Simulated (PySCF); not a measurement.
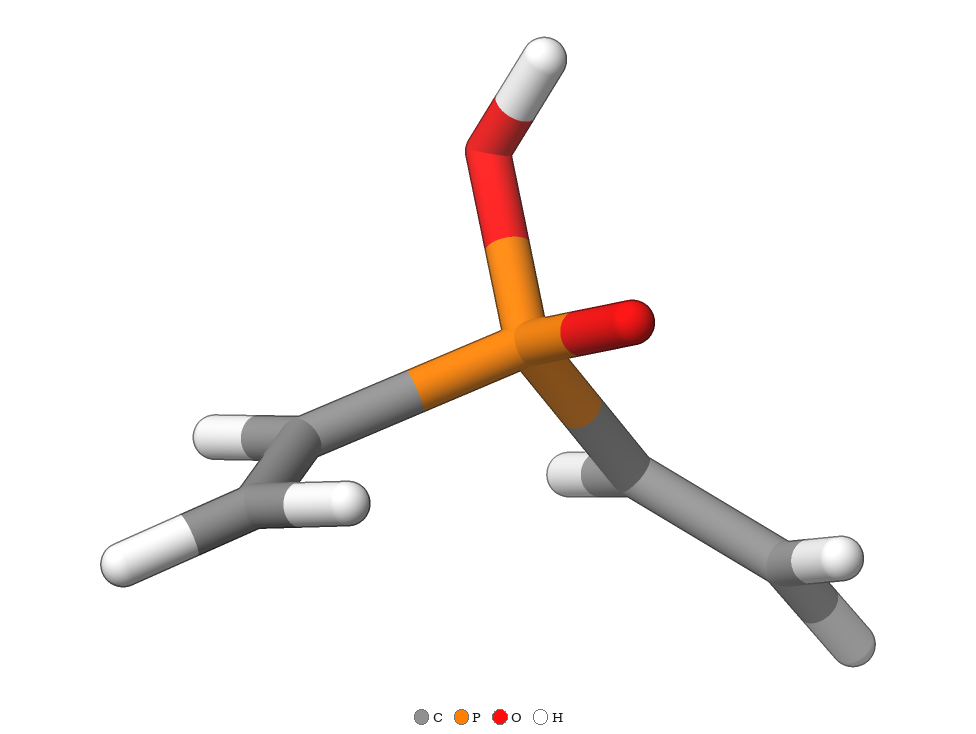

The picture shows a molecular structure as a stick model.

The computed structure is the end point of a GFN2-xTB optimisation. No frequency run is at hand to confirm it as a minimum.

What is the molecular formula?

C₄H₇O₂P, 14 atoms: 4 carbon, 7 hydrogen, 2 oxygen and 1 phosphorus.

How many atoms are distinct by symmetry?

9: 2 C, 2 C, 1 P, 1 O, 1 O, 2 H, 2 H, 2 H, 1 H.

Give the symmetry (Schoenflies symbol).

Cs.

Describe its rings.

It has no ring.

Write the SMILES.

C=CP(=O)(O)C=C

More results for the same structure follow; atom numbers are the same in all pictures, views and colours differ.

Geometry

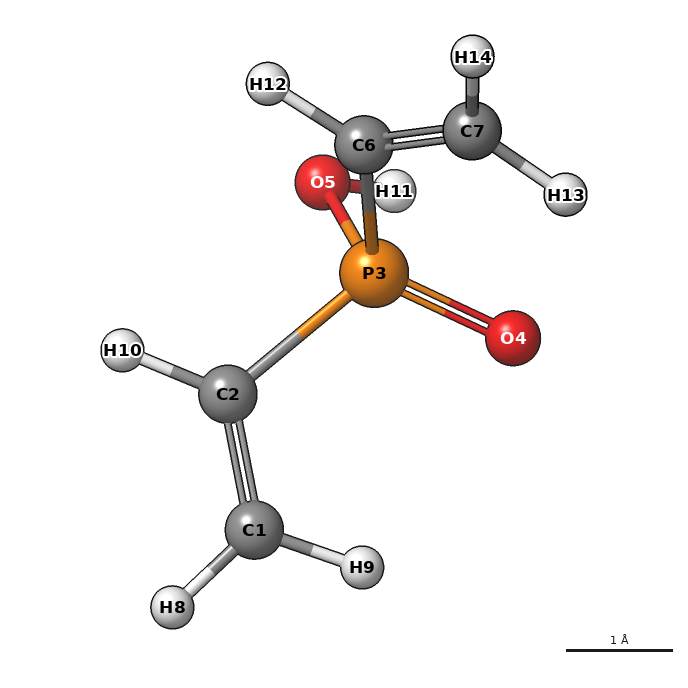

Numbered structure. No frequency run is at hand to confirm it as a minimum.

List the bonds and their lengths.

| bond | length (Å) | order |
| --- | --- | --- |
| C1–C2 | 1.320 | double |
| C1–H8 | 1.079 | single |
| C1–H9 | 1.078 | single |
| C2–P3 | 1.816 | single |
| C2–H10 | 1.080 | single |
| P3–O4 | 1.466 | double |
| P3–O5 | 1.622 | single |
| P3–C6 | 1.815 | single |
| O5–H11 | 0.959 | single |
| C6–C7 | 1.320 | double |
| C6–H12 | 1.079 | single |
| C7–H13 | 1.078 | single |
| C7–H14 | 1.079 | single |

Spin–spin coupling

No frequency run is at hand to confirm it as a minimum. Properties computed with B3LYP/pcJ-1 indirect spin-spin coupling, non-relativistic, gas phase (PySCF 2.14.0). Isotopes: 13C, 1H, 17O, 31P.

Give the spin–spin coupling constants of these pairs, with the number of bonds between them: P3/O5, P3/C6, C1/P3, P3/C7, P3/H10, P3/H9, P3/H8, P3/H13.

| pair | bonds apart | J (Hz) |
| --- | --- | --- |
| P3, O5 | 1 | 119.4 |
| P3, C6 | 1 | 113.2 |
| C1, P3 | 2 | 5.6 |
| P3, C7 | 2 | 5.5 |
| P3, H10 | 2 | 32.7 |
| P3, H9 | 3 | 28.8 |
| P3, H8 | 3 | 48.5 |
| P3, H13 | 3 | 28.7 |

Dipole moment

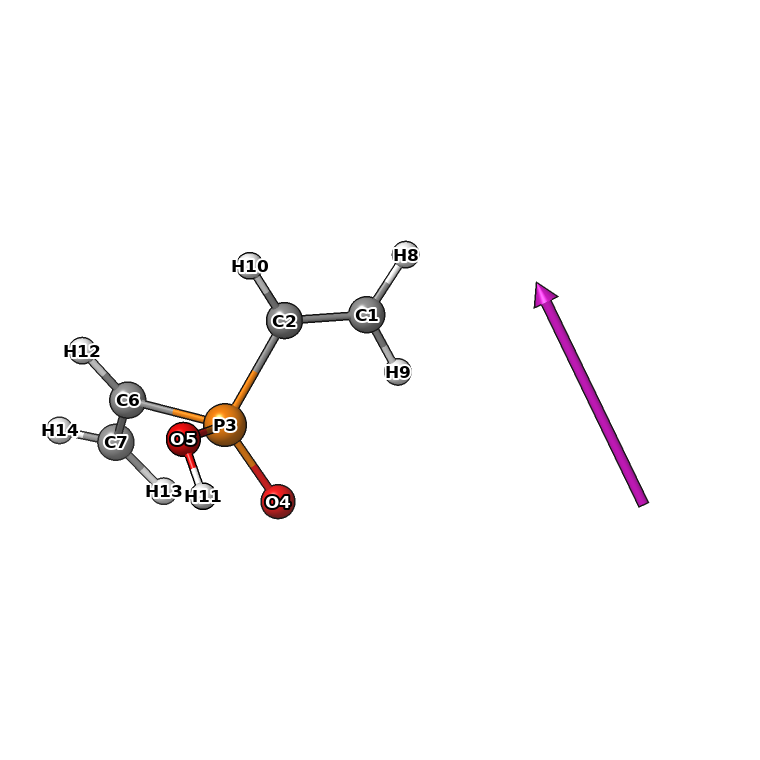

The arrow beside the molecule shows the direction of the dipole moment, from the negative to the positive end (its length means nothing). No frequency run is at hand to confirm it as a minimum. Properties computed with B3LYP/pcJ-1, gas phase (PySCF 2.14.0).

How large is the dipole moment?

2.17 D; it points from the side of O4 to the side of H10, H12 (the outermost atoms at the two ends).

Quadrupole coupling

No frequency run is at hand to confirm it as a minimum. Electric field gradients from the ground-state density, B3LYP/pcJ-1 (PySCF 2.14.0), non-relativistic apart from any core potentials.

Give the largest field-gradient component, the quadrupole coupling constant and the asymmetry for 17O at O4 (Q = −25.6 mb), 17O at O5 (Q = −25.6 mb), 2H at H8 (Q = 2.86 mb), 2H at H9 (Q = 2.86 mb).

```json
{"atom": "O4", "V_zz (a.u.)": "0.792", "e²qQ/h (MHz)": "−4.76", "η": "0.22"}
{"atom": "O5", "V_zz (a.u.)": "1.534", "e²qQ/h (MHz)": "−9.23", "η": "0.83"}
{"atom": "H8", "V_zz (a.u.)": "0.320", "e²qQ/h (MHz)": "0.215", "η": "0.03"}
{"atom": "H9", "V_zz (a.u.)": "0.312", "e²qQ/h (MHz)": "0.210", "η": "0.04"}
```

The geometry is semi-empirical. Around P such bond lengths and angles can be off by a tenth of an ångström or more and by several degrees, and values that hang on the shape move with them.

Timing: the B3LYP/pcJ-1 indirect spin-spin coupling run behind this (14 atoms in its input) took 55 s (wall time) on one thread of Arm Neoverse V1, with a peak memory of 1 GiB. The host was shared, so the time is rough.
